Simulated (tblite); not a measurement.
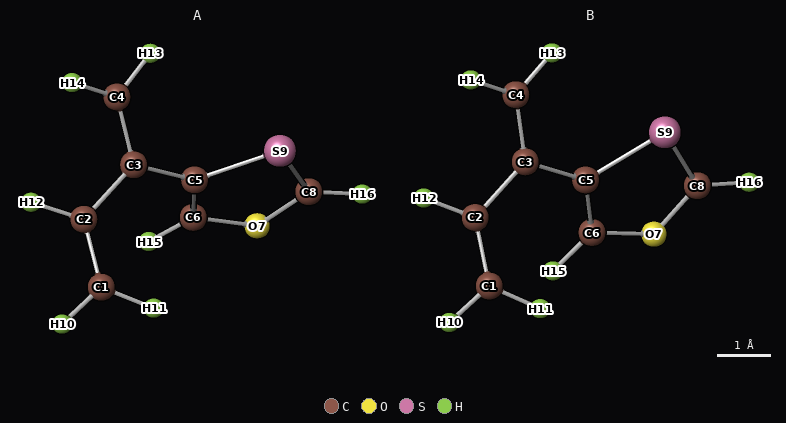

Two geometries of C7H7OS (charge +1), drawn at one scale. One is the start of a relaxation, the other its converged end. Style: ball-and-stick. Shown from a free direction.

Level of theory: GFN2-xTB geometry optimisation, gas phase (tblite). 

> Which geometry has the lower energy?

Structure B is the relaxed one. The largest move after the best rigid fit is that of H15, 0.72 Å. By element the largest moves are H 0.72 Å, S 0.51 Å, C 0.38 Å, O 0.30 Å. Among the contacts that change: O7–C8 1.380 → 1.291 Å, C6–O7 1.382 → 1.330 Å, C8–S9 1.719 → 1.683 Å, C5–C6 1.341 → 1.368 Å. Among the angles between lasting bonds that change: C6–O7–C8 108.3° → 113.5°, C2–C3–C4 116.0° → 121.1°, C2–C3–C5 124.2° → 119.2°. Groups turn about C3–C5 by about 25°. After 100 geometry steps the energy has fallen by 10.2 kcal/mol. The run took 0.59 s on 1 thread of Arm Neoverse V2, with other jobs on the host.
